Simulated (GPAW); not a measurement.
# Carbon nanotube (5, 5); one C replaced by Si: one junction, three ways to compute it

The conductance of a carbon nanotube (5, 5); one C replaced by Si at zero bias, for electrons of each energy, on one geometry (GPAW), by PBE and SZP basis; PBE and SZ basis; LDA and SZP basis. SZ, SZP and DZP are atomic-orbital bases of growing size. The atoms stand where they were built, without relaxation. Both spins are treated alike.

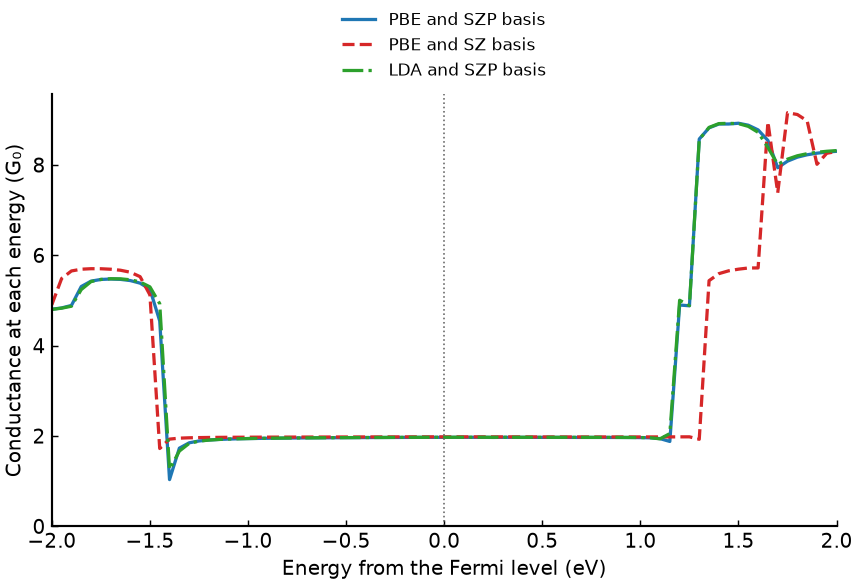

```
              run  conductance at the Fermi level (G₀ = 2e²/h)
PBE and SZP basis                                         1.97
 PBE and SZ basis                                         1.98
LDA and SZP basis                                         1.97
```

At the Fermi level the conductances lie within 1 % of each other. The largest difference from the first one anywhere in the window is 6.6 G₀. Peaks and dips narrower than the step between energies can be missed or misdrawn.

Measured cost of this study's runs, whether or not they are used above (GPAW, transmission, SiC239, 240 atoms, k-mesh 1×1×3, transverse mesh 1×1), all on 1 thread of Arm Neoverse V2, shared host:

| level | basis | wall time |
| --- | --- | --- |
| PBE, LCAO | szp(dzp) | 64 min |
| PBE, LCAO | sz(dzp) | 7.5 min |
| LDA, LCAO | szp(dzp) | 66 min |
